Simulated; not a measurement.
# Geometry relaxation, with input and output: C$_{3}$H$_{7}$FOSSi (part 2 of 2)

The same run, continued: C$_{3}$H$_{7}$FOSSi, SMILES FC([SiH3])C1OCS1; RKS PBE-D4/STO-3G. It belongs to a series of runs on one base structure; here: start relaxed.

Geometry of the input (Å):
```
F  -0.6738  -1.5381  1.3629
C  -0.0020  -1.0124  0.2904
Si 1.7632  -1.3178  0.6619
C  -0.3047  0.4668  0.1150
O  -1.7692  0.5938  -0.2708
C  -1.6005  1.7768  -1.0878
S  0.0870  1.1990  -1.4693
H  -0.2600  -1.5839  -0.5873
H  2.2369  -0.4920  1.8870
H  2.6691  -0.9484  -0.4473
H  2.0409  -2.7535  0.9983
H  -0.1321  1.0815  1.0141
H  -1.7358  2.7191  -0.5350
H  -2.3317  1.7801  -1.9032
```

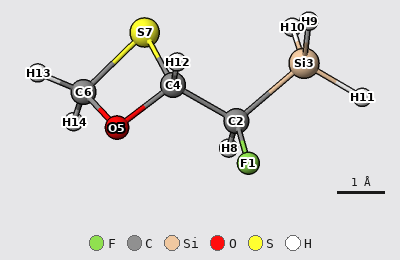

*The geometry at step 8 of the log (ball-and-stick view, seen at a tilt; atoms are numbered from 1 in the order of the input).*

### Trajectory as extended XYZ, continued
```
14
Properties=species:S:1:pos:R:3:forces:R:3 step=3 energy=-26365.56797
F    -0.7850   -1.5911    1.4124   -0.0182   0.0165  -0.0795
C    -0.0157   -1.0652    0.3332   -0.1949  -0.1459   0.0435
Si    1.8611   -1.3179    0.6597    0.1244  -0.0934  -0.0788
C    -0.3698    0.4648    0.1682   -0.3486   0.2920   0.0916
O    -1.8540    0.6862   -0.0935    0.2325  -0.0005   0.0063
C    -1.6075    1.7532   -1.1223    0.0357   0.1158   0.0166
S     0.1781    1.3414   -1.3714    0.0168   0.0462  -0.0705
H    -0.3124   -1.5821   -0.6250    0.0246   0.0283   0.0540
H     2.2431   -0.5276    1.8134    0.0553   0.0677   0.0858
H     2.6693   -0.9227   -0.4853   -0.0567   0.0166  -0.0226
H     2.0802   -2.7257    0.9454    0.0554  -0.0250  -0.0051
H    -0.0685    1.0212    1.1032    0.0251  -0.1138  -0.0375
H    -1.7512    2.7883   -0.6945   -0.0314  -0.1533  -0.0867
H    -2.2805    1.6482   -2.0146    0.0801  -0.0511   0.0827
14
Properties=species:S:1:pos:R:3:forces:R:3 step=4 energy=-26365.59163
F    -0.8264   -1.6030    1.4082    0.1222   0.0726  -0.1724
C    -0.0386   -1.0645    0.3469   -0.0700  -0.0959   0.1567
Si    1.8572   -1.3245    0.6478   -0.1000   0.0392  -0.0353
C    -0.3736    0.4841    0.2125   -0.0319   0.0669  -0.0844
O    -1.8427    0.7224   -0.0604    0.0847   0.0683  -0.0634
C    -1.5891    1.7454   -1.1338   -0.0324  -0.0160  -0.0041
S     0.2131    1.3701   -1.3172   -0.0994  -0.0287   0.1292
H    -0.3354   -1.5586   -0.6241    0.0256   0.0580   0.0699
H     2.2690   -0.5330    1.7964    0.0134   0.0012  -0.0001
H     2.6174   -0.9042   -0.5208   -0.0310   0.0026  -0.0089
H     2.1160   -2.7299    0.9147    0.0082  -0.0203  -0.0125
H    -0.0632    1.0082    1.1615   -0.0002  -0.0515  -0.0139
H    -1.7872    2.7910   -0.7614    0.0058  -0.1078  -0.0936
H    -2.2292    1.5674   -2.0415    0.1047   0.0113   0.1328
14
Properties=species:S:1:pos:R:3:forces:R:3 step=5 energy=-26365.60583
F    -0.8443   -1.6151    1.4168    0.1083   0.0458  -0.1081
C    -0.0584   -1.0589    0.3680    0.0021   0.0058   0.1357
Si    1.8450   -1.3202    0.6259   -0.0918   0.0221  -0.0446
C    -0.3775    0.5002    0.2677    0.0898   0.0169  -0.1302
O    -1.8329    0.7575   -0.0293   -0.0685   0.0986  -0.0786
C    -1.5645    1.7269   -1.1481   -0.0043  -0.0095   0.0040
S     0.2557    1.4012   -1.2336   -0.1432  -0.0276   0.1026
H    -0.3622   -1.5258   -0.6131    0.0108   0.0416   0.0380
H     2.2948   -0.5412    1.7712   -0.0095  -0.0242  -0.0328
H     2.5545   -0.8762   -0.5667   -0.0138  -0.0101   0.0320
H     2.1245   -2.7290    0.8586   -0.0015   0.0084  -0.0077
H    -0.0737    0.9935    1.2345   -0.0317  -0.0389   0.0000
H    -1.8189    2.7852   -0.8497    0.0325  -0.1598  -0.0800
H    -2.1549    1.4729   -2.0735    0.1207   0.0310   0.1697
14
Properties=species:S:1:pos:R:3:forces:R:3 step=6 energy=-26365.61536
F    -0.8389   -1.6182    1.4395    0.0477   0.0126  -0.0204
C    -0.0720   -1.0417    0.3925    0.0167  -0.0010   0.0166
Si    1.8339   -1.3207    0.5940   -0.0033   0.0627   0.0121
C    -0.3892    0.5209    0.3211    0.1135  -0.0091  -0.0427
O    -1.8352    0.7899   -0.0079   -0.0391   0.0760  -0.0724
C    -1.5393    1.7057   -1.1628   -0.0291   0.0564  -0.0681
S     0.2929    1.4362   -1.1461   -0.2005   0.0064   0.0657
H    -0.3928   -1.4850   -0.5935   -0.0136   0.0190   0.0163
H     2.3215   -0.5653    1.7400   -0.0144  -0.0247  -0.0321
H     2.5134   -0.8541   -0.6071   -0.0155  -0.0171   0.0242
H     2.1239   -2.7329    0.7933   -0.0359   0.0118  -0.0148
H    -0.1118    0.9865    1.3098   -0.0312  -0.0286  -0.0278
H    -1.8488    2.7696   -0.9397    0.0741  -0.2255  -0.0666
H    -2.0704    1.3803   -2.1042    0.1307   0.0610   0.2098
14
Properties=species:S:1:pos:R:3:forces:R:3 step=7 energy=-26365.62084
F    -0.8238   -1.6182    1.4598    0.0098  -0.0049  -0.0006
C    -0.0785   -1.0309    0.4047    0.0469   0.0645   0.0143
Si    1.8285   -1.3101    0.5736   -0.0231  -0.0563  -0.0209
C    -0.3932    0.5321    0.3543   -0.0042   0.0144  -0.0165
O    -1.8348    0.8067    0.0037   -0.0188   0.0537  -0.0474
C    -1.5213    1.6882   -1.1716   -0.0111   0.0731  -0.0668
S     0.3135    1.4666   -1.0860   -0.1484   0.0056   0.0206
H    -0.4188   -1.4615   -0.5806    0.0124   0.0059   0.0217
H     2.3411   -0.5796    1.7246   -0.0191  -0.0183  -0.0348
H     2.4904   -0.8374   -0.6342    0.0033  -0.0014   0.0257
H     2.0946   -2.7313    0.7421    0.0128   0.0288   0.0042
H    -0.1381    0.9795    1.3568   -0.0143  -0.0305  -0.0301
H    -1.8650    2.7493   -0.9991    0.0594  -0.1886  -0.0434
H    -2.0074    1.3173   -2.1193    0.0945   0.0541   0.1739
14
Properties=species:S:1:pos:R:3:forces:R:3 step=8 energy=-26365.62410
F    -0.8056   -1.6118    1.4791   -0.0140  -0.0029   0.0160
C    -0.0795   -1.0112    0.4181   -0.0142  -0.0534  -0.0605
Si    1.8249   -1.3185    0.5492    0.0205   0.0540   0.0417
C    -0.4044    0.5496    0.3852    0.0018   0.0591   0.0170
O    -1.8420    0.8284    0.0131    0.0265  -0.0144   0.0054
C    -1.5101    1.6755   -1.1808    0.0180   0.0632  -0.0731
S     0.3234    1.5054   -1.0281   -0.0858   0.0079  -0.0111
H    -0.4357   -1.4329   -0.5654   -0.0123   0.0042   0.0129
H     2.3544   -0.6071    1.7031    0.0069  -0.0136  -0.0091
H     2.4848   -0.8331   -0.6536   -0.0051  -0.0071  -0.0080
H     2.0854   -2.7423    0.7002   -0.0210   0.0142  -0.0071
H    -0.1718    0.9805    1.3999   -0.0083  -0.0236  -0.0273
H    -1.8877    2.7298   -1.0605    0.0335  -0.1273  -0.0152
H    -1.9489    1.2587   -2.1306    0.0536   0.0397   0.1185
14
Properties=species:S:1:pos:R:3:forces:R:3 step=9 energy=-26365.62556
F    -0.8066   -1.6103    1.4805   -0.0032   0.0038  -0.0070
C    -0.0839   -1.0074    0.4177    0.0111  -0.0215  -0.0002
Si    1.8214   -1.3126    0.5434    0.0117  -0.0070   0.0034
C    -0.4045    0.5546    0.3948   -0.0154   0.0174   0.0146
O    -1.8401    0.8351    0.0202    0.0289   0.0093  -0.0009
C    -1.5021    1.6688   -1.1813   -0.0054   0.0258  -0.0353
S     0.3290    1.5187   -1.0099   -0.0453  -0.0026   0.0073
H    -0.4462   -1.4244   -0.5653    0.0046   0.0020   0.0065
H     2.3624   -0.6109    1.6972   -0.0080   0.0059  -0.0015
H     2.4779   -0.8294   -0.6620   -0.0047   0.0015  -0.0041
H     2.0748   -2.7378    0.6876   -0.0052  -0.0006  -0.0021
H    -0.1760    0.9756    1.4136    0.0025  -0.0075  -0.0067
H    -1.8937    2.7170   -1.0807    0.0128  -0.0355  -0.0033
H    -1.9249    1.2339   -2.1270    0.0155   0.0090   0.0293
14
Properties=species:S:1:pos:R:3:forces:R:3 step=10 energy=-26365.62593
F    -0.8106   -1.6131    1.4718   -0.0003   0.0028  -0.0049
C    -0.0838   -1.0055    0.4147   -0.0119   0.0188  -0.0029
Si    1.8203   -1.3135    0.5418    0.0057  -0.0002   0.0007
C    -0.4025    0.5596    0.4010    0.0015  -0.0150  -0.0033
O    -1.8376    0.8467    0.0314    0.0062  -0.0005   0.0049
C    -1.5015    1.6660   -1.1808    0.0071  -0.0026   0.0009
S     0.3287    1.5280   -1.0017   -0.0063  -0.0053   0.0060
H    -0.4443   -1.4164   -0.5716    0.0001   0.0063   0.0040
H     2.3603   -0.6097    1.6948   -0.0009   0.0029  -0.0022
H     2.4757   -0.8324   -0.6652    0.0000  -0.0002   0.0008
H     2.0707   -2.7389    0.6878   -0.0004  -0.0014  -0.0006
H    -0.1701    0.9733    1.4215   -0.0001  -0.0030  -0.0026
H    -1.9003    2.7115   -1.0956   -0.0017   0.0003   0.0001
H    -1.9175    1.2154   -2.1211    0.0012  -0.0031  -0.0008
14
Properties=species:S:1:pos:R:3:forces:R:3 step=11 energy=-26365.62612
F    -0.8145   -1.6145    1.4652    0.0014  -0.0013  -0.0027
C    -0.0858   -1.0014    0.4127   -0.0163   0.0213  -0.0018
Si    1.8177   -1.3131    0.5374    0.0045   0.0013  -0.0026
C    -0.4015    0.5645    0.4102    0.0075  -0.0192   0.0016
O    -1.8355    0.8576    0.0429   -0.0029   0.0024  -0.0018
C    -1.4978    1.6602   -1.1804   -0.0059  -0.0063   0.0099
S     0.3316    1.5375   -0.9877    0.0109   0.0011  -0.0014
H    -0.4475   -1.4036   -0.5765    0.0016   0.0000   0.0003
H     2.3601   -0.6084    1.6886    0.0009  -0.0005   0.0012
H     2.4723   -0.8335   -0.6706    0.0001  -0.0019  -0.0002
H     2.0657   -2.7388    0.6835    0.0014  -0.0012   0.0019
H    -0.1680    0.9700    1.4336   -0.0016   0.0027  -0.0012
H    -1.9061    2.7031   -1.1138   -0.0022   0.0028  -0.0016
H    -1.9035    1.1913   -2.1163    0.0004  -0.0014  -0.0017
14
Properties=species:S:1:pos:R:3:forces:R:3 step=12 energy=-26365.62619
F    -0.8179   -1.6164    1.4575   -0.0002   0.0003  -0.0011
C    -0.0873   -0.9971    0.4100   -0.0047   0.0065   0.0000
Si    1.8157   -1.3129    0.5340    0.0043  -0.0010   0.0014
C    -0.4002    0.5691    0.4175    0.0040  -0.0116   0.0035
O    -1.8338    0.8668    0.0530   -0.0044   0.0056  -0.0086
C    -1.4958    1.6557   -1.1792   -0.0084  -0.0027   0.0078
S     0.3337    1.5469   -0.9766    0.0060   0.0014  -0.0035
H    -0.4481   -1.3926   -0.5822   -0.0009   0.0026  -0.0001
H     2.3604   -0.6079    1.6840    0.0017   0.0022  -0.0013
H     2.4705   -0.8377   -0.6756    0.0014  -0.0003   0.0011
H     2.0615   -2.7389    0.6834   -0.0016  -0.0008   0.0000
H    -0.1659    0.9685    1.4430   -0.0003   0.0000  -0.0011
H    -1.9126    2.6962   -1.1285    0.0014  -0.0034  -0.0003
H    -1.8929    1.1714   -2.1114    0.0018   0.0012   0.0023
```

### Key numbers

```tsv
quantity	value
outcome	converged
total energy	−26365.6262 eV
mean-field energy	−26365.2557 eV
largest force (length of the vector) at the end	0.013 eV/Å
hardware	1 thread of Arm Neoverse V1, 24 GiB of memory available, shared host
wall time	45 s
peak memory	0.16 GiB
```
